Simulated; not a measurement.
# Electrostatic potential of Si/Pb(111)

A slab of Si/Pb(111) between vacuum on both sides (PBE, 5 × 5 k-points in the plane). The curve is the electrostatic potential energy of an electron, averaged over planes parallel to the surface; zero is the Fermi level.

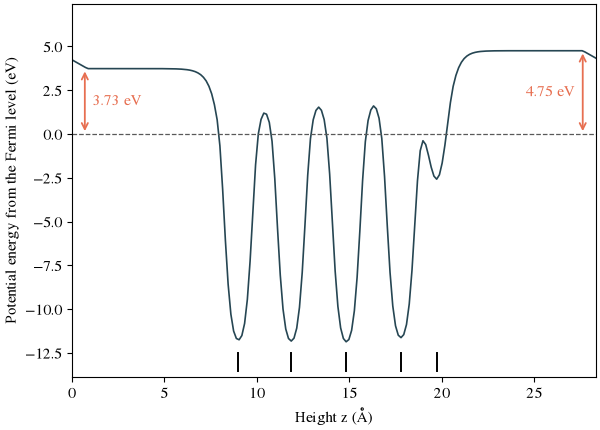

Away from the slab the potential is flat, and its height above the Fermi level is the work function: 4.75 eV on the upper face and 3.73 eV on the lower one. The difference of 1.02 eV is the step that the slab's dipole makes between its two sides. The kink at the cell's edge is the counter-step of the dipole correction. The ticks at the foot mark the five atomic layers, the adsorbate among them, 10.8 Å from the first to the last. There is one Si atom to 21.2 Å² of surface. Si sits on the upper face alone, in fcc hollows; whether it would rather sit elsewhere isn't told here. The lower face is bare. Near the atoms the curve depends on how their cores are smoothed; only its flat parts count here. With so few layers the work function can still change by about a tenth of an eV as the slab grows.

Unless a measurement is named, the values are calculated.

Measured cost: 7.4 min on 4 threads of Arm Neoverse V1, shared host (relaxation of atoms and DOS, PBE, SiPb8, 18 atoms, k-mesh 5×5×1, cutoff 420 eV).
